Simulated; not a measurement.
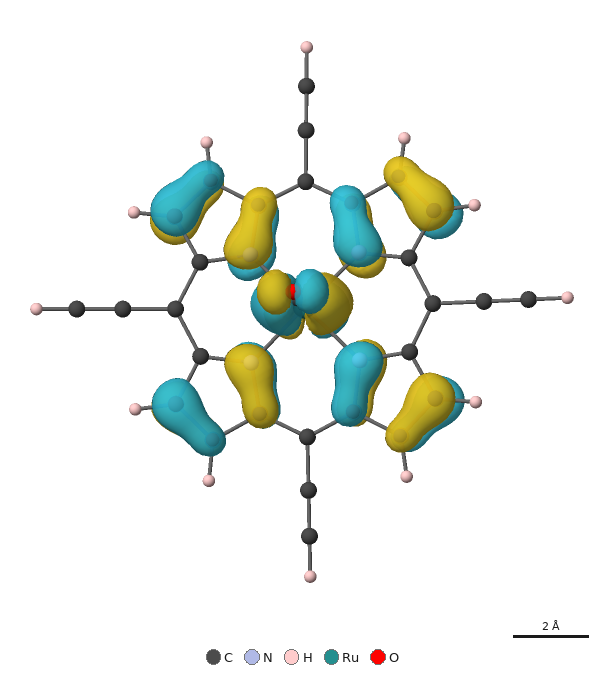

The picture shows: C29H12N4ORu (triplet). The HOMO−1 (β) at ±0.08 Å⁻³ᐟ² (yellow and cyan are the two phases), seen across its widest extent.

Geometry: PBE-D4/def2-SVP; ⟨S²⟩ = 2.05, above the pure value of 2.00; core potentials replace the inner electrons of Ru.

The calculation used an electronic-structure code, UKS PBE0-D4/def2-SVP.

```xyz
47

C     3.3546    5.0655    0.6133
C     2.6820    4.0503    0.4248
C     1.9105    2.8859    0.2153
C     2.6108    1.6421    0.0624
C     4.0394    1.5152   -0.0374
C     4.3058    0.1799   -0.2650
C     3.0432   -0.5000   -0.2727
N     2.0145    0.4167   -0.0858
C     2.8733   -1.9041   -0.3792
C     4.0515   -2.6849   -0.5665
C     5.0650   -3.3564   -0.7339
C     1.6465   -2.6079   -0.2719
C     1.5125   -4.0356   -0.2634
C     0.1791   -4.3106   -0.0352
C    -0.4946   -3.0445    0.0644
N     0.4014   -2.0177   -0.0849
C    -1.9129   -2.8843    0.2177
C    -2.6844   -4.0485    0.4282
C    -3.3571   -5.0635    0.6174
C    -2.6132   -1.6407    0.0634
C    -4.0418   -1.5138   -0.0370
C    -4.3081   -0.1788   -0.2659
C    -3.0455    0.5011   -0.2739
N    -2.0168   -0.4153   -0.0859
C    -2.8755    1.9051   -0.3817
C    -4.0537    2.6857   -0.5701
C    -5.0672    3.3571   -0.7384
C    -1.6488    2.6090   -0.2748
C    -1.5148    4.0367   -0.2676
C    -0.1815    4.3120   -0.0393
C     0.4922    3.0459    0.0615
N    -0.4038    2.0190   -0.0869
H     3.9440    5.9552    0.7848
H     4.7451    2.3489    0.0350
H     5.2765   -0.3058   -0.4078
H     5.9580   -3.9481   -0.8812
H     2.3381   -4.7403   -0.4062
H    -0.3135   -5.2855    0.0379
H    -3.9465   -5.9531    0.7898
H    -4.7475   -2.3475    0.0360
H    -5.2788    0.3067   -0.4095
H    -5.9601    3.9487   -0.8866
H    -2.3404    4.7413   -0.4113
H     0.3111    5.2869    0.0330
Ru   -0.0012    0.0007    0.0894
C    -0.0014    0.0016    1.8579
O    -0.0016    0.0021    3.0299
```

Question: Describe this orbital and give its energy.

Answer: No atom holds more than about 30 % of it (Hirshfeld); by element the shares are C 50 %, Ru 25 %, N 20 % and O 5 %. Its energy is −6.28 eV.

The PBE0-D4/def2-SVP single point behind this (47 atoms in its input) took 18 s of wall time on one NVIDIA H100 GPU, with 2 threads of AMD EPYC 7R13. Launch command: `dft run in.yaml --threads 2 --pin off --events-out ev --progress --plain --max-ram 32768MiB --backend cuda --devices 0, --max-vram 18GiB`. The host and GPU were shared, so the time is rough. The program was a development build.
